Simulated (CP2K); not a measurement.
# SiO2 (silicon dioxide molecule): a chain of runs, part 2 of 2

CP2K 2026.2. Earlier steps stand in the parts before.

### 4 The excited states at PBE/def2-SVP (dipole form LENGTH) (run 6)

gas.inp

```
&GLOBAL
  PROJECT_NAME gas
  RUN_TYPE ENERGY
  PRINT_LEVEL MEDIUM
&END GLOBAL

&FORCE_EVAL
  METHOD QUICKSTEP
  &DFT
    BASIS_SET_FILE_NAME ./def2_svp.basis
    POTENTIAL_FILE_NAME POTENTIAL
    &QS
      METHOD GAPW
      EPS_DEFAULT 1.0E-10
    &END QS
    &MGRID
      CUTOFF 280
      REL_CUTOFF 80
      NGRIDS 4
    &END MGRID
    &POISSON
      PERIODIC NONE
      POISSON_SOLVER WAVELET
    &END POISSON
    &SCF
      SCF_GUESS ATOMIC
      EPS_SCF 1.0E-06
      MAX_SCF 150
      &DIAGONALIZATION
        ALGORITHM STANDARD
      &END DIAGONALIZATION
      &MIXING
        METHOD PULAY_MIXING
        ALPHA 0.3
        NBUFFER 8
      &END MIXING
    &END SCF
    &XC
      &XC_FUNCTIONAL
        &GGA_X_PBE
        &END GGA_X_PBE
        &GGA_C_PBE
        &END GGA_C_PBE
      &END XC_FUNCTIONAL
    &END XC
    &PRINT
      &MOMENTS
        PERIODIC F
        REFERENCE COM
        MAX_MOMENT 1
      &END MOMENTS
      &MO ON
        ENERGIES T
        OCCUPATION_NUMBERS T
        NDIGITS 6
        &EACH
          QS_SCF 0
        &END EACH
        ADD_LAST NUMERIC
      &END MO
      &HIRSHFELD OFF
      &END HIRSHFELD
    &END PRINT
  &END DFT
  &SUBSYS
    &CELL
      ABC 9.5 9.5 9.5
      PERIODIC NONE
    &END CELL
    &COORD
      O      0.697730     1.229600     0.518760
      Si    -0.000010     0.000000     0.000000
      O     -0.697730    -1.229610    -0.518760
    &END COORD
    &TOPOLOGY
      &CENTER_COORDINATES
      &END CENTER_COORDINATES
    &END TOPOLOGY
    &KIND O
      BASIS_SET def2-SVP
      POTENTIAL ALL
    &END KIND
    &KIND Si
      BASIS_SET def2-SVP
      POTENTIAL ALL
    &END KIND
  &END SUBSYS
  &PROPERTIES
    &TDDFPT
      NSTATES 4
      MAX_ITER 50
      CONVERGENCE [eV] 1.0E-04
      &DIPOLE_MOMENTS
        DIPOLE_FORM LENGTH
      &END DIPOLE_MOMENTS
    &END TDDFPT
  &END PROPERTIES
&END FORCE_EVAL
```

Launch:

```bash
OMP_NUM_THREADS=2 cp2k.psmp -i gas.inp -o gas.out
```

The log of the run:

```text
CP2K| version string:                                       CP2K version 2026.2
 CP2K| Input file name                                                   gas.inp

 GLOBAL| Basis set file name                                    ./def2_svp.basis
 GLOBAL| Potential file name                                           POTENTIAL
 GLOBAL| Coordinate file name                                      __STD_INPUT__
 GLOBAL| Method name                                                        CP2K
 GLOBAL| Project name                                                        gas
 GLOBAL| Run type                                                         ENERGY
 GLOBAL| FFT library                                                       FFTW3
 GLOBAL| Diagonalization library                                       ScaLAPACK
 GLOBAL| Global print level                                               MEDIUM
 GLOBAL| Total number of message passing processes                             1
 GLOBAL| Number of threads for this process                                    2
 GLOBAL| CPU model name                                                  UNKNOWN

 CELL| Volume [angstrom^3]:                                           857.375000
 CELL| Vector a [angstrom]:       9.500     0.000     0.000   |a| =     9.500000
 CELL| Vector b [angstrom]:       0.000     9.500     0.000   |b| =     9.500000
 CELL| Vector c [angstrom]:       0.000     0.000     9.500   |c| =     9.500000
 CELL| Angle (b,c), alpha [degree]:                                    90.000000
 CELL| Angle (a,c), beta  [degree]:                                    90.000000
 CELL| Angle (a,b), gamma [degree]:                                    90.000000
 CELL| Numerically orthorhombic:                                             YES
 CELL| Periodicity                                                          NONE

 GENERATE|  Preliminary Number of Bonds generated:                             0
 GENERATE|  Achieved consistency in connectivity generation.

 DFT| Spin restricted Kohn-Sham (RKS) calculation                            RKS
 DFT| Multiplicity                                                             1
 DFT| Number of spin states                                                    1
 DFT| Charge                                                                   0
 DFT| Self-interaction correction (SIC)                                       NO
 DFT| Cutoffs: density                                              1.000000E-10
 DFT|          gradient                                             1.000000E-10
 DFT|          tau                                                  1.000000E-10
 DFT|          cutoff_smoothing_range                               0.000000E+00
 DFT| XC density smoothing                                                  NONE
 DFT| XC derivatives                                                          PW

 FUNCTIONAL| GGA_X_PBE:
 FUNCTIONAL| {scale=1.000, spin-unpolarized}
 FUNCTIONAL| GGA_C_PBE:
 FUNCTIONAL| {scale=1.000, spin-unpolarized}

 QS| Method:                                                                GAPW
 QS| Density plane wave grid type                        NON-SPHERICAL FULLSPACE
 QS| Number of grid levels:                                                    4
 QS| Density cutoff [a.u.]:                                                140.0
 QS| Multi grid cutoff [a.u.]: 1) grid level                               140.0
 QS|                           2) grid level                                46.7
 QS|                           3) grid level                                15.6
 QS|                           4) grid level                                 5.2
 QS| Grid level progression factor:                                          3.0
 QS| Relative density cutoff [a.u.]:                                        40.0
 QS| Interaction thresholds: eps_pgf_orb:                                1.0E-05
 QS|                         eps_filter_matrix:                          0.0E+00
 QS|                         eps_core_charge:                            1.0E-12
 QS|                         eps_rho_gspace:                             1.0E-10
 QS|                         eps_rho_rspace:                             1.0E-10
 QS|                         eps_gvg_rspace:                             1.0E-05
 QS|                         eps_ppl:                                    1.0E-02
 QS|                         eps_ppnl:                                   1.0E-07
 QS| GAPW|      One center basis from orbital basis primitives
 QS| GAPW|                   eps_fit:                                    1.0E-04
 QS| GAPW|                   eps_iso:                                    1.0E-12
 QS| GAPW|                   eps_svd:                                    1.0E-08
 QS| GAPW|                   eps_cpc:                                    1.0E-10
 QS| GAPW|   atom-r-grid: quadrature:                                     GC_LOG
 QS| GAPW|      atom-s-grid:  max l :                                          4
 QS| GAPW|      max_l_rho0 :                                                   2

 ATOMIC KIND INFORMATION

  1. Atomic kind: O                                     Number of atoms:       2

     Orbital Basis Set                                                  def2-SVP

       Number of orbital shell sets:                                           6
[... 136 lines left out ...]
  Step     Update method      Time    Convergence         Total energy    Change
[... 18 lines left out ...]
  *** SCF run converged in    16 steps ***
[... 10 lines left out ...]
  Core Hamiltonian energy:                                   -174.59618369309294
  Hartree energy:                                              42.18399893863369
  Exchange-correlation energy:                                -11.14705858276373
[... 4 lines left out ...]
  Total energy:                                              -439.43003651189787
[... 27 lines left out ...]
  Dipoles are based on the traditional operator.
  Dipole moment [Debye]
[... 19 lines left out ...]
 TDDFPT| Davidson iteration convergence                                0.367E-05
[... 15 lines left out ...]
      Number of active states:                                        465
 -------------------------------------------------------------------------------

 -------------------------------------------------------------------------------
 -                      TDDFPT WAVEFUNCTION OPTIMIZATION                       -
 -------------------------------------------------------------------------------

          Step            Time         Convergence           Conv. states
 -------------------------------------------------------------------------------

    State    Exc. energy (eV)      Convergence (eV)
        1       4.1794027             1.6464E-01
        2       4.1797968             1.6474E-01
        3       5.7667014             6.1503E-01
        4       5.7669144             6.1504E-01

             1             1.2          2.2602E-02                      0

    State    Exc. energy (eV)      Convergence (eV)
        1       4.1692767            -1.0126E-02
        2       4.1696576            -1.0139E-02
        3       5.6324403            -1.3426E-01
        4       5.6326534            -1.3426E-01

             2             1.2          4.9340E-03                      0

    State    Exc. energy (eV)      Convergence (eV)
        1       4.1692218            -5.4842E-05
        2       4.1696019            -5.5689E-05
        3       5.6304951            -1.9451E-03
        4       5.6307315            -1.9220E-03

             3             1.2          7.1483E-05                      2

    State    Exc. energy (eV)      Convergence (eV)
        1       4.1692208            -1.0765E-06
        2       4.1696015            -3.4687E-07
        3       5.6304693            -2.5838E-05
        4       5.6306757            -5.5762E-05

             4             1.2          2.0492E-06                      4

 -------------------------------------------------------------------------------
 -  TDDFPT run converged in 4 iteration(s)
 -------------------------------------------------------------------------------

 R-TDDFPT states of multiplicity 1
 Transition dipoles calculated using length formulation

         State    Excitation        Transition dipole (a.u.)        Oscillator
         number   energy (eV)       x           y           z     strength (a.u.)
         ------------------------------------------------------------------------
 TDDFPT|      1       4.16922   1.5202E-06 -1.4004E-06 -1.3221E-06   6.14907E-13
 TDDFPT|      2       4.16960  -1.1031E-06 -7.2664E-07 -2.4363E-06   7.84560E-13
 TDDFPT|      3       5.63047   7.2606E-01 -2.5771E-01 -3.6509E-01   1.00267E-01
 TDDFPT|      4       5.63068  -2.0942E-01  4.1896E-01 -7.1233E-01   1.00260E-01

 TDDFPT : CheckSum E =   0.36412383E+00

 TDDFPT : CheckSum F =   0.14179384E+00

 -------------------------------------------------------------------------------
 -                            Excitation analysis                              -
 -------------------------------------------------------------------------------
        State             Occupied              Virtual             Excitation
        number             orbital              orbital             amplitude
 -------------------------------------------------------------------------------
             1   4.16922 eV
                                15                   16              -0.999703
             2   4.16960 eV
                                14                   16               0.999703
             3   5.63047 eV
                                13                   16              -0.991796
                                10                   18               0.100875
             4   5.63068 eV
                                12                   16               0.991796
                                10                   17              -0.100868
 -------------------------------------------------------------------------------

 -------------------------------------------------------------------------------
 -                            Natural Orbital analysis                         -
 -------------------------------------------------------------------------------
   STATE NR.      1             4.16922 eV
     Particle-Hole state: 1   Spin:1     Eigenvalue: 0.99952   Sum Eigv: 0.99952
   STATE NR.      2             4.16960 eV
     Particle-Hole state: 1   Spin:1     Eigenvalue: 0.99952   Sum Eigv: 0.99952
   STATE NR.      3             5.63047 eV
     Particle-Hole state: 1   Spin:1     Eigenvalue: 0.98643   Sum Eigv: 0.98643
   STATE NR.      4             5.63068 eV
     Particle-Hole state: 1   Spin:1     Eigenvalue: 0.98644   Sum Eigv: 0.98644
 -------------------------------------------------------------------------------

 ENERGY| Total FORCE_EVAL ( QS ) energy [hartree]           -439.430036511897868

 MEMORY| Estimated peak process memory [MiB]                                 893

 -------------------------------------------------------------------------------
 ----                             MULTIGRID INFO                            ----
 -------------------------------------------------------------------------------
 count for grid        1:           3599          cutoff [a.u.]          140.00
 count for grid        2:            279          cutoff [a.u.]           46.67
 count for grid        3:            100          cutoff [a.u.]           15.56
 count for grid        4:              8          cutoff [a.u.]            5.19
 total gridlevel count  :           3986

 -------------------------------------------------------------------------------
 -                                                                             -
 -                                T I M I N G                                  -
 -                                                                             -
 -------------------------------------------------------------------------------
 SUBROUTINE                       CALLS  ASD         SELF TIME        TOTAL TIME
                                MAXIMUM       AVERAGE  MAXIMUM  AVERAGE  MAXIMUM
 CP2K                                 1  1.0    0.030    0.030   11.739   11.739
 qs_energies                          1  2.0    0.000    0.000   11.513   11.513
 scf_env_do_scf                       1  3.0    0.000    0.000    6.423    6.423
 scf_env_do_scf_inner_loop           16  4.0    0.001    0.001    6.423    6.423
 qs_ks_update_qs_env                 16  5.0    0.000    0.000    5.276    5.276
 rebuild_ks_matrix                   16  6.0    0.000    0.000    5.275    5.275
 qs_ks_build_kohn_sham_matrix        16  7.0    0.002    0.002    5.275    5.275
 fft_wrap_pw1pw2                    670 10.7    0.010    0.010    5.237    5.237
 fft_wrap_pw1pw2_140                472 11.8    0.077    0.077    5.068    5.068
 qs_energies_properties               1  3.0    0.000    0.000    4.985    4.985
 tddfpt                               1  4.0    0.000    0.000    4.985    4.985
 tddfpt_energies                      1  5.0    0.000    0.000    4.981    4.981
 tddfpt_davidson_solver               1  6.0    0.000    0.000    4.763    4.763
 tddfpt_compute_Aop_evects            4  7.0    0.000    0.000    4.750    4.750
 fhxc_kernel                          4  8.0    0.001    0.001    4.743    4.743
 -------------------------------------------------------------------------------

 -------------------------------------------------------------------------------
```

Run time: 12 s. Hardware: 2 threads of Arm Neoverse V2, shared host; peak memory 0.87 GiB.

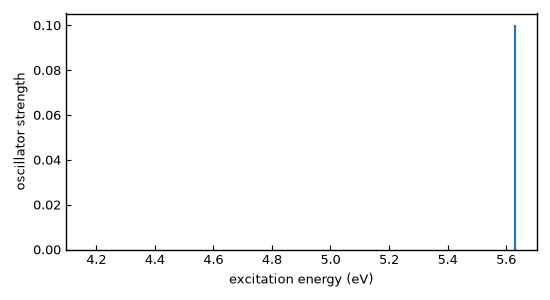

Vertical excitations as sticks.

The roots found:

| excited state | energy (eV) | strength |
| --- | --- | --- |
| 1 | 4.169 | 0.0000 |
| 2 | 4.170 | 0.0000 |
| 3 | 5.630 | 0.1003 |
| 4 | 5.631 | 0.1003 |

### 5 Results

What follows sums up all 2 parts.

```
                                     quantity          value
            run 4, PBE/def2-SVP: total energy  -439.43004 Eh
           run 4, PBE/def2-SVP: dipole moment         0.00 D
             run 4, PBE/def2-SVP: HOMO energy       -7.98 eV
run 4, PBE/def2-SVP: lowest excitation energy        4.17 eV
```

**Reading.** The brightest of the 4 transitions from the ground state lies at 5.63 eV (220 nm, f = 0.201, degenerate roots summed); the lowest, at 4.17 eV, has f = 0.000.
